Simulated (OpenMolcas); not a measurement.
Mo⁵⁺ complex: multiconfigurational calculation

Mo⁵⁺ with 6 ligands (H2O and NH3; tetragonal octahedron, 1.97 Å), with no charges around it. Computed at this level: state-averaged SS-CASPT2, IPEA shift 0.25, imaginary shift 0.1 hartree, closed shells 4s 4p of the metal and the valence shells of the ligands correlated, active space 1 electron in the shell 4d, basis ANO-RCC-VTZP on the metal and ANO-RCC-VDZP on the ligands, DKH2 scalar Hamiltonian, spin-orbit coupling by RASSI with atomic mean-field integrals (OpenMolcas).

### Input file
```
&GATEWAY
Coord
21

Mo 0.0 0.0 0.0
O 1.970000 0.000000 0.000000
H 2.546978 0.779741 0.000000
H 2.546978 -0.779741 0.000000
O 0.000000 1.970000 0.000000
H 0.000000 2.546978 0.779741
H 0.000000 2.546978 -0.779741
O -1.970000 0.000000 0.000000
H -2.546978 0.779741 0.000000
H -2.546978 -0.779741 0.000000
O 0.000000 -1.970000 0.000000
H 0.000000 -2.546978 0.779741
H 0.000000 -2.546978 -0.779741
N 0.000000 0.000000 2.232010
H 0.945728 0.000000 2.614109
H -0.472864 0.819024 2.614109
H -0.472864 -0.819024 2.614109
N 0.000000 0.000000 -2.232010
H -0.945728 0.000000 -2.614109
H 0.472864 -0.819024 -2.614109
H 0.472864 0.819024 -2.614109
Basis=Mo.ANO-RCC-VTZP,H.ANO-RCC-VDZP,N.ANO-RCC-VDZP,O.ANO-RCC-VDZP
Group=XYZ
NoMove
AngMom=0.0 0.0 0.0
AMFI
RICD
&SEWARD
&RASSCF
FileOrb=start.orb
Symmetry=1
Spin=2
nActEl=1 0 0
Inactive=24 24
Ras2=5 0
CIRoot=5 5 1
SDav=5
CIMx=300
Iter=150 100
PrWF=0.3
OrbListing=Nothing
MaxOrb=0
LevShft=1.0
>>> COPY $Project.JobIph JOB001
&RASSI
NrOfJobIphs=1 5
1 2 3 4 5
IphNames
JOB001
EJob
SpinOrbit
DIPRint=1.0
SOCoupling=1000.0
Subsets=2
Property=9
'ANGMOM' 1 'ANGMOM' 2 'ANGMOM' 3 'MLTPL  1' 1 'MLTPL  1' 2 'MLTPL  1' 3
'AMFI' 1 'AMFI' 2 'AMFI' 3
SOProperty=3
'ANGMOM' 1 'ANGMOM' 2 'ANGMOM' 3
>>> COPY JOB001 $Project.JobIph
&CASPT2
Multistate=5 1 2 3 4 5
NoMult
Frozen=11 9
IPEA=0.25
Imaginary=0.1
MaxIter=60
WThr=0.0 0.3 0.05
PrWF=0.5
NoMix
```

The file start.orb holds starting orbitals from an earlier step. A driver script formed the levels outside the program, from RASSI's spin-orbit matrix and the CASPT2 energies (for multi-state variants, the effective Hamiltonian), averaged over the components of each term or state. The log and the time are those of the CASPT2 step.

Hardware: 1 thread of Arm Neoverse V2, 24 GiB of memory available, shared host.

Launched with:
```bash
OMP_NUM_THREADS=1 MOLCAS_MEM=2457 MOLCAS_PROJECT=a pymolcas a.inp > a.log  # once for each step of the input, in one work folder
```

### Output (extracts)
```
--- CASPT2 ---
Orbital specifications:
      -----------------------

      Symmetry species                           1   2
                                                ag  au
      Frozen orbitals                           11   9
      Inactive orbitals                         13  15
      Active orbitals                            5   0
      Secondary orbitals                        84  85
      Deleted orbitals                           0   0
      Number of basis functions                113 109
Type of calculation                        SS-CASPT2
      Fock operator                              state-specific
      IPEA shift                                 0.25
      Real shift                                 0.00
      Imaginary shift                            0.10
      The input orbitals will be transformed to quasi-canonical
Reference energy:       -4459.8511014913
      E2 (Non-variational):      -1.7035399035
      Shift correction:          -0.0016857545
      E2 (Variational):          -1.7052256580
      Total energy:           -4461.5563271493
      Residual norm:              0.0000002090
      Reference weight:           0.67728
      Contributions to the CASPT2 correlation energy
      Active & Virtual Only:          0.0000000022
      One Inactive Excited:          -0.0798039118
      Two Inactive Excited:          -1.6237359939
Reference energy:       -4459.8292709270
      E2 (Non-variational):      -1.6897848397
      Shift correction:          -0.0016466350
      E2 (Variational):          -1.6914314747
      Total energy:           -4461.5207024017
      Residual norm:              0.0000001055
      Reference weight:           0.68056
      Contributions to the CASPT2 correlation energy
      Active & Virtual Only:         -0.0000000019
      One Inactive Excited:          -0.0808853950
      Two Inactive Excited:          -1.6088994428
::    CASPT2 Root  1     Total energy:  -4461.55632715
::    CASPT2 Root  2     Total energy:  -4461.52070240
::    CASPT2 Root  3     Total energy:  -4461.50984078
::    CASPT2 Root  4     Total energy:  -4461.35060134
::    CASPT2 Root  5     Total energy:  -4461.33999626
```

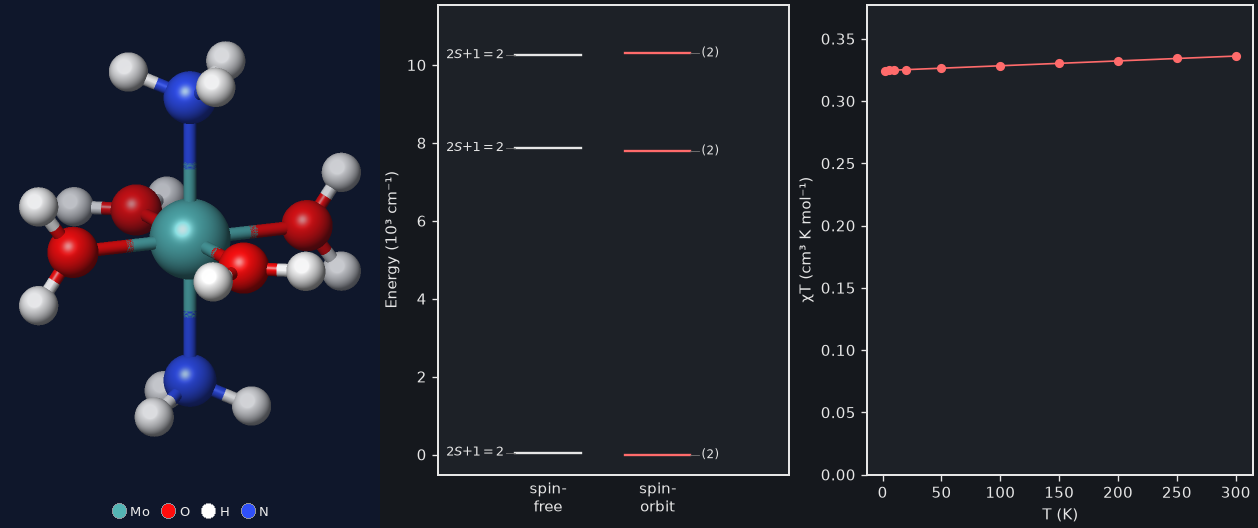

Figure 1. Mo⁵⁺ (4d) with 6 ligands, H₂O with axial NH₃, at 1.97 Å (arrangement: tetragonal octahedron, Ci), axial distortion 1.133, and its levels and susceptibility. Labels give the representation in O, Td, D4 or D3 as the site allows (double group for half-integer spin) where it could be assigned and, in brackets, the degeneracy; spin-free states, where drawn, share the zero of the spin-orbit levels. Powder susceptibility by Van Vleck's formula. The ground level is a Kramers doublet, 100 % from states of spin multiplicity 2. Its principal g values are 1.82, 1.87 and 1.90, isotropic. The next level lies at 7,800 cm⁻¹. χT is 0.325 cm³ K mol⁻¹ at 2 K and 0.336 at 300 K, an effective moment of 1.64 μB.

### Summary

- outcome: converged
- energy of the lowest spin-free term: −4461.55633 hartree
- energy of the lowest spin-orbit level: −4461.55654 hartree
- CASPT2 correlation energy: −1.7052 hartree
- largest spread among components of a term: 0.0 cm⁻¹
- lowest reference weight: 0.677
- wall time: 48 s
- peak memory: 0.4 GiB

### Notes

Limits: covalent bonds, ligand orbitals missing from the active space; distances are set from ionic radii, not optimised.
